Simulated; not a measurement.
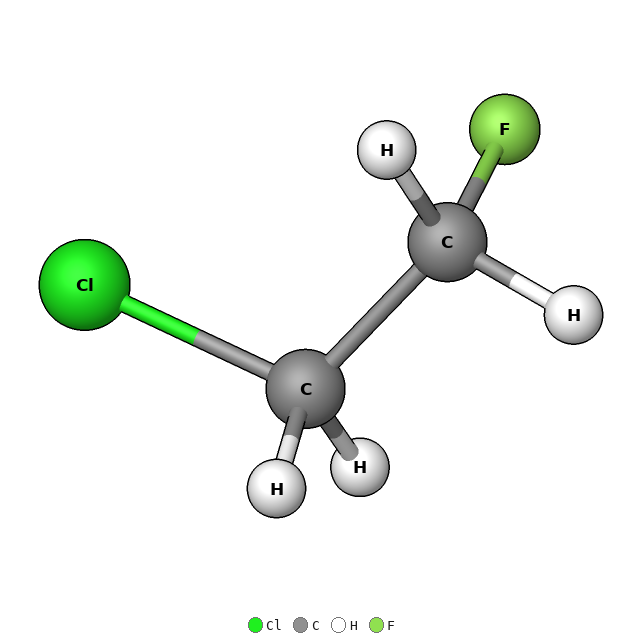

Harmonic vibrations computed with RKS PBE0-D4/def2-TZVP at a stationary point of the same level.

### Is this a minimum or a saddle point?

A minimum: no imaginary frequency, and the lowest mode lies at 132 cm⁻¹.

### How many vibrational modes are there, and where do they lie?

18 modes: 132, 287, 469, 701, 859, 982, 1065, 1127, 1222, 1276, 1330, 1421, 1458, 1490, 3046, 3094, 3110, 3158 cm⁻¹.

The PBE0-D4/def2-TZVP vibrational analysis behind this (8 atoms in its input) took 92 s of wall time on 2 threads of Arm Neoverse V2. The host was shared, so the time is rough. The program was a development build.
